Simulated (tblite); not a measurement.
Geometry relaxation, with input and output: C₈H₇O (charge +1)

C₈H₇O, charge +1, SMILES [O+]#CC1C=CC=CC=C1, computed with GFN2-xTB geometry optimisation, gas phase (tblite 0.8.0).

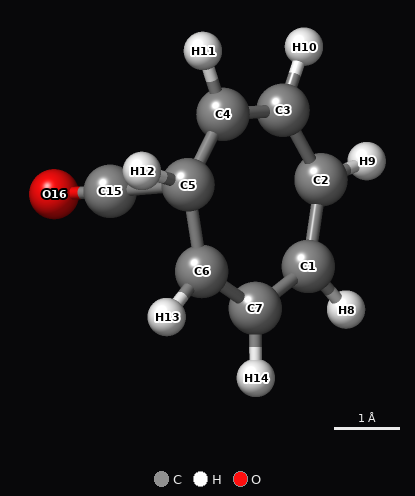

Figure 1. The structure as given in the input (ball-and-stick view, seen at a tilt; atoms are numbered from 1 in the order of the input). Bond lengths as drawn: C–C 1.38 to 1.54 Å, C–H 1.08 to 1.11 Å and C–O 1.11 Å.

The input:
```
{"job": {"kind": "relax", "xc": "GFN2-xTB", "basis": "xTB"}, "charge": 1, "multiplicity": 1}
C     -1.333600     0.868800    -0.069100
C     -1.536700    -0.501900    -0.066900
C     -0.535800    -1.519100     0.009600
C      0.833600    -1.359800     0.029200
C      1.592600    -0.206200     0.064300
C      1.142600     1.120200     0.005300
C     -0.156700     1.607300    -0.048700
H     -2.256100     1.478800    -0.100100
H     -2.554500    -0.864400    -0.073000
H     -0.938700    -2.541900     0.018400
H      1.397600    -2.312900     0.079100
H      2.672400    -0.346500     0.091200
H      1.926900     1.887200     0.042300
H     -0.256300     2.688500    -0.070300
C      1.740100    -0.106400    -1.469900
O      1.852900    -0.063200    -2.570500
```

The first line tells a small driver script what to run in tblite; the rest is the geometry in Å.

Machine: 1 CPU thread, shared host.

Launched with:
```bash
OMP_NUM_THREADS=1 python <driver script> task.json out
```

Output:
```
step      E/eV     max force
  0    -656.72301    7.112
  1    -657.39843    7.667
  2    -658.02670    3.382
  3    -658.19607    2.847
  4    -658.30259    1.070
  5    -658.38897    1.160
  6    -658.49076    0.796
  7    -658.52101    0.448
  8    -658.55480    0.667
  9    -658.58327    0.526
 10    -658.59687    0.256
 11    -658.60289    0.204
 12    -658.60724    0.213
 13    -658.61291    0.259
 14    -658.61816    0.216
 15    -658.62188    0.165
 16    -658.62425    0.166
 17    -658.62673    0.167
 18    -658.63075    0.223
 19    -658.63728    0.266
 20    -658.64608    0.297
 21    -658.65688    0.311
 22    -658.66918    0.320
 23    -658.68165    0.259
 24    -658.69137    0.230
 25    -658.69774    0.183
 26    -658.70263    0.212
 27    -658.70924    0.232
 28    -658.71897    0.336
 29    -658.73192    0.354
 30    -658.74346    0.416
 31    -658.75557    0.253
 32    -658.76563    0.274
 33    -658.77851    0.260
 34    -658.78925    0.351
 35    -658.80032    0.279
 36    -658.80902    0.244
 37    -658.81628    0.229
 38    -658.82042    0.238
 39    -658.82534    0.279
 40    -658.82872    0.203
 41    -658.83370    0.159
 42    -658.83681    0.180
 43    -658.84235    0.217
 44    -658.84612    0.173
 45    -658.85041    0.157
 46    -658.85484    0.153
 47    -658.85991    0.153
 48    -658.86408    0.147
 49    -658.86773    0.129
 50    -658.87081    0.274
 51    -658.87338    0.167
 52    -658.87583    0.144
 53    -658.87879    0.127
 54    -658.88043    0.124
 55    -658.88253    0.094
 56    -658.88364    0.092
 57    -658.88426    0.080
 58    -658.88471    0.049
 59    -658.88513    0.042
 60    -658.88537    0.038
 61    -658.88553    0.031
 62    -658.88569    0.031
 63    -658.88589    0.041
 64    -658.88610    0.040
 65    -658.88631    0.037
 66    -658.88651    0.040
 67    -658.88672    0.048
 68    -658.88695    0.050
 69    -658.88720    0.040
 70    -658.88745    0.030
 71    -658.88764    0.028
 72    -658.88778    0.030
 73    -658.88788    0.036
 74    -658.88795    0.029
 75    -658.88800    0.021
 76    -658.88804    0.013
 77    -658.88807    0.011
 78    -658.88808    0.010
```

Trajectory as extended XYZ (Å, eV, eV/Å), 7 of the 79 frames kept, from step=0 to step=78:
```
16
Properties=species:S:1:pos:R:3:forces:R:3 step=0 energy=-656.72301
C    -1.3336    0.8688   -0.0691   -2.7760  -1.8290  -0.1070
C    -1.5367   -0.5019   -0.0669   -0.0270   2.0420   0.2200
C    -0.5358   -1.5191    0.0096    1.8570  -0.5970  -0.1870
C     0.8336   -1.3598    0.0292   -4.4410  -5.3840   1.3680
C     1.5926   -0.2062    0.0643    4.1230   0.0100  -4.7520
C     1.1426    1.1202    0.0053   -2.4090   5.2000   0.5560
C    -0.1567    1.6073   -0.0487    2.8780   0.1240   0.0560
H    -2.2561    1.4788   -0.1001    0.5560  -0.4140   0.0030
H    -2.5545   -0.8644   -0.0730    0.0040   0.1170  -0.0400
H    -0.9387   -2.5419    0.0184    0.3900   0.4930   0.0040
H     1.3976   -2.3129    0.0791   -0.3060   0.6260   0.0500
H     2.6724   -0.3465    0.0912    0.4090  -0.0510   2.0570
H     1.9269    1.8872    0.0423   -0.2880  -0.2590   0.0860
H    -0.2563    2.6885   -0.0703    0.0070  -0.1620   0.0210
C     1.7401   -0.1064   -1.4699    0.5540  -0.5500   4.0790
O     1.8529   -0.0632   -2.5705   -0.5310   0.6340  -3.4130
16
Properties=species:S:1:pos:R:3:forces:R:3 step=13 energy=-658.61291
C    -1.3571    0.8504   -0.1132    0.0180   0.0920  -0.0690
C    -1.5257   -0.4836   -0.0899   -0.0330  -0.0700  -0.0860
C    -0.5297   -1.5180   -0.0020   -0.1300  -0.0830   0.0320
C     0.7987   -1.4525    0.0084    0.2010  -0.0100   0.0670
C     1.7024   -0.2388   -0.1924   -0.0060   0.1620  -0.0580
C     1.1406    1.1926   -0.0514    0.2410  -0.0830   0.0460
C    -0.1342    1.5974   -0.0559   -0.0340   0.0600   0.0420
H    -2.2461    1.4587   -0.1162   -0.1150   0.0720  -0.0480
H    -2.5407   -0.8461   -0.0774   -0.1110  -0.0530  -0.0380
H    -0.9423   -2.5117    0.1267    0.0000  -0.0030   0.1130
H     1.3682   -2.3565    0.1691    0.0210   0.0000  -0.0040
H     2.6192   -0.3494    0.3929    0.0310  -0.0190  -0.0380
H     1.9216    1.9307    0.0859   -0.0360  -0.0900  -0.0430
H    -0.2758    2.6670    0.0521    0.0050  -0.0040   0.1060
C     1.8677   -0.1328   -1.5798   -0.0770  -0.0300   0.2110
O     1.7236    0.0212   -2.6860    0.0240   0.0580  -0.2320
16
Properties=species:S:1:pos:R:3:forces:R:3 step=26 energy=-658.70263
C    -1.3491    0.8433   -0.1864   -0.0230  -0.0810  -0.0870
C    -1.5276   -0.4900   -0.1598    0.0860  -0.0300  -0.1910
C    -0.5367   -1.4943    0.1425    0.0620   0.0280   0.0460
C     0.7936   -1.4416    0.0880   -0.0200  -0.0280   0.0150
C     1.6749   -0.2657   -0.3249   -0.0270  -0.0500  -0.0030
C     1.1467    1.1543   -0.0340   -0.0670   0.0690   0.0540
C    -0.1281    1.5560    0.0666   -0.0240  -0.0460   0.0040
H    -2.2162    1.4604   -0.3781    0.0370   0.0580   0.0710
H    -2.5211   -0.8715   -0.3519    0.0050  -0.0200   0.0950
H    -0.9485   -2.4359    0.4861   -0.0140  -0.0270  -0.0540
H     1.3693   -2.3194    0.3365    0.0250   0.0120   0.1600
H     2.6613   -0.3857    0.1475   -0.0660  -0.0280  -0.0630
H     1.9311    1.8726    0.1345    0.1130   0.0010   0.1440
H    -0.2749    2.5769    0.4015    0.0520   0.0480  -0.1060
C     1.7793   -0.0964   -1.7006   -0.0820   0.0530  -0.1280
O     1.7361    0.1656   -2.7964   -0.0570   0.0400   0.0450
16
Properties=species:S:1:pos:R:3:forces:R:3 step=39 energy=-658.82534
C    -1.2780    0.8142   -0.3244    0.0590   0.0680  -0.0580
C    -1.4565   -0.5259   -0.3031   -0.0680   0.0240  -0.0040
C    -0.5188   -1.4830    0.2036   -0.1110  -0.0630  -0.0550
C     0.8135   -1.4049    0.2187   -0.0360  -0.0580   0.0300
C     1.6105   -0.3148   -0.4438   -0.0410  -0.0390   0.0190
C     1.1777    1.0753    0.0575    0.0720  -0.0180  -0.0290
C    -0.0931    1.5098    0.0717   -0.0160   0.0360   0.0990
H    -2.1370    1.4344   -0.5371    0.0300   0.0350  -0.0710
H    -2.4481   -0.8945   -0.5223    0.0030  -0.0860  -0.0080
H    -0.9714   -2.3601    0.6528    0.0700   0.0200   0.0130
H     1.3977   -2.1294    0.7577    0.0510  -0.0780   0.0410
H     2.6744   -0.4784   -0.2248    0.0660  -0.0140  -0.0120
H     1.9852    1.6815    0.4366   -0.0320   0.0530  -0.0300
H    -0.2570    2.5042    0.4702    0.0180   0.0190  -0.0170
C     1.5286   -0.0200   -1.8032    0.1400   0.0370   0.2390
O     1.5626    0.4201   -2.8391   -0.2050   0.0630  -0.1570
16
Properties=species:S:1:pos:R:3:forces:R:3 step=52 energy=-658.87583
C    -1.2200    0.8029   -0.3986    0.0060  -0.0040   0.0040
C    -1.4191   -0.5359   -0.3579    0.0150  -0.0040   0.0090
C    -0.5074   -1.4851    0.2120    0.0500   0.0450   0.0310
C     0.8257   -1.4161    0.2577   -0.0030   0.0490  -0.0060
C     1.6346   -0.3411   -0.4195    0.0110  -0.0220  -0.0370
C     1.2182    1.0570    0.0855    0.0000  -0.0410   0.0010
C    -0.0565    1.4899    0.0698    0.0320  -0.0120   0.0460
H    -2.0438    1.4397   -0.6895   -0.0150  -0.0230  -0.0170
H    -2.3969   -0.9176   -0.6161    0.0050   0.0060  -0.0420
H    -0.9566   -2.3372    0.7022   -0.1050  -0.0520  -0.0200
H     1.3854   -2.1264    0.8414    0.1040  -0.0120  -0.0140
H     2.7080   -0.5268   -0.2739   -0.0900   0.0280  -0.0190
H     2.0063    1.6811    0.4738    0.0660  -0.0470  -0.0030
H    -0.2244    2.4779    0.4733   -0.0760   0.1220  -0.0070
C     1.4003    0.0463   -1.7384    0.0320   0.0220   0.0430
O     1.2365    0.5203   -2.7508   -0.0330  -0.0560   0.0300
16
Properties=species:S:1:pos:R:3:forces:R:3 step=65 energy=-658.88631
C    -1.1892    0.8024   -0.4122   -0.0020  -0.0040   0.0010
C    -1.3859   -0.5368   -0.3751   -0.0020   0.0000  -0.0030
C    -0.5007   -1.4881    0.2351    0.0070  -0.0040  -0.0030
C     0.8312   -1.4189    0.2836    0.0130  -0.0100   0.0130
C     1.6139   -0.3420   -0.4178    0.0100   0.0300   0.0200
C     1.2263    1.0548    0.1134   -0.0020   0.0150   0.0100
C    -0.0448    1.4999    0.0945    0.0060   0.0150  -0.0330
H    -2.0038    1.4272   -0.7522    0.0080   0.0120   0.0130
H    -2.3466   -0.9204   -0.6885   -0.0100   0.0020  -0.0080
H    -0.9769   -2.3331    0.7156   -0.0090   0.0000  -0.0050
H     1.4166   -2.1160    0.8603   -0.0060  -0.0030   0.0010
H     2.6892   -0.5273   -0.3161    0.0000   0.0020  -0.0220
H     2.0346    1.6530    0.5024   -0.0070  -0.0050   0.0080
H    -0.2284    2.4957    0.4789   -0.0100  -0.0110   0.0200
C     1.3245    0.0552   -1.7207    0.0240  -0.0210  -0.0160
O     1.1304    0.5231   -2.7302   -0.0190  -0.0170   0.0030
16
Properties=species:S:1:pos:R:3:forces:R:3 step=78 energy=-658.88808
C    -1.1835    0.8073   -0.4167    0.0010  -0.0010  -0.0030
C    -1.3773   -0.5321   -0.3889   -0.0010   0.0000   0.0020
C    -0.4945   -1.4821    0.2288    0.0000  -0.0010   0.0010
C     0.8369   -1.4116    0.2868   -0.0040   0.0060   0.0030
C     1.6170   -0.3316   -0.4194   -0.0030  -0.0030  -0.0020
C     1.2269    1.0577    0.1262   -0.0040  -0.0020   0.0010
C    -0.0426    1.5024    0.1032   -0.0020   0.0010   0.0010
H    -1.9954    1.4356   -0.7565    0.0020  -0.0020   0.0000
H    -2.3346   -0.9165   -0.7129    0.0020   0.0000   0.0010
H    -0.9755   -2.3235    0.7111    0.0000  -0.0020  -0.0050
H     1.4213   -2.1052    0.8679    0.0010  -0.0010   0.0030
H     2.6932   -0.5155   -0.3272    0.0020   0.0020   0.0020
H     2.0327    1.6477    0.5319    0.0020   0.0010  -0.0030
H    -0.2342    2.4892    0.5061    0.0050   0.0000   0.0030
C     1.3121    0.0315   -1.7282    0.0000   0.0060  -0.0080
O     1.0880    0.4753   -2.7412    0.0000  -0.0040   0.0050
```

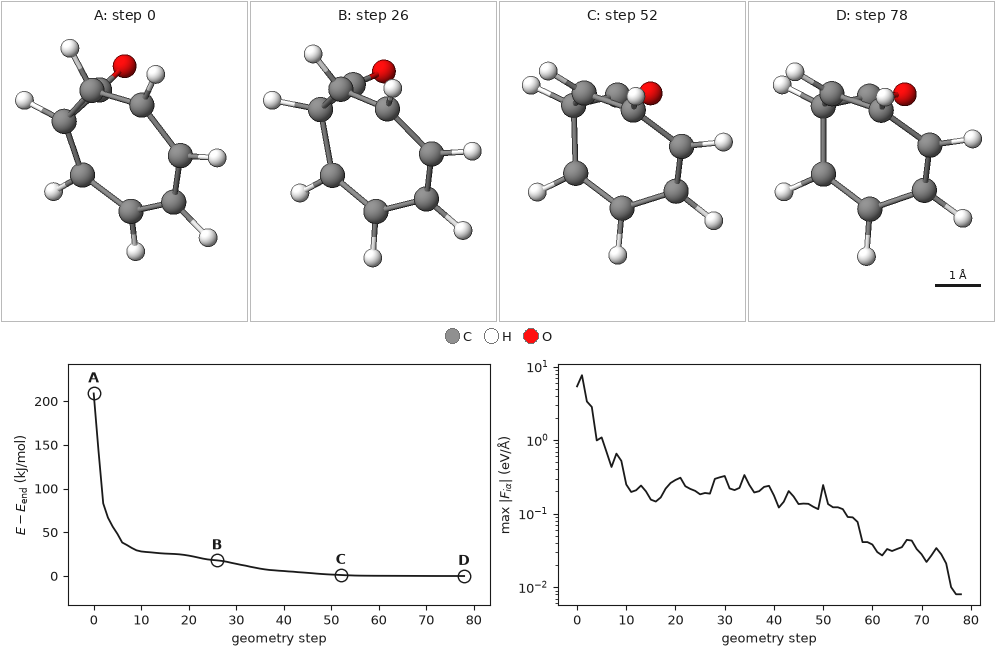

Figure 2. Frames of the relaxation (ball-and-stick view, seen at a tilt) above the curves, on which the letters mark them (steps are counted from 0).

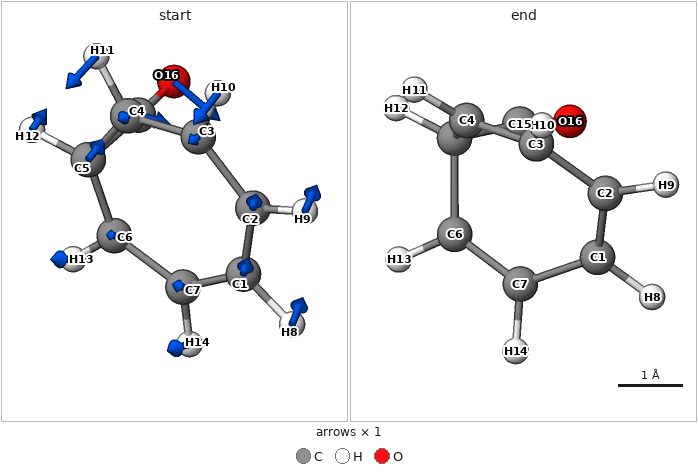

Figure 3. Before (left) and after (right) the relaxation, at one scale (ball-and-stick view, seen at a tilt). The blue arrows give the displacements, at true length. The largest move after the best rigid fit is that of O16, 0.97 Å. By element the largest moves are O 0.97 Å, H 0.80 Å, C 0.53 Å. Among the contacts that change: C5–C15 1.545 → 1.392 Å, C5–C6 1.402 → 1.543 Å, C4–C5 1.381 → 1.508 Å, C3–C4 1.379 → 1.335 Å. Among the angles that change: C4–C5–C15 94.7° → 120.9°, H12–C5–C15 86.5° → 109.8°, C4–C5–C6 127.8° → 110.4°. Over 78 geometry steps the energy falls by 208.9 kJ/mol. The largest force component goes from 5.4 to 0.008 eV/Å. (Atoms are counted from 1 in the order of the input.)

Summary:

| quantity | value |
| --- | --- |
| outcome | converged |
| total energy | −658.8881 eV |
| wall time | 0.73 s |
| peak memory | 0.38 GiB |

Hardware used: one thread of Intel Xeon 6975P-C. The machine was shared with other jobs.
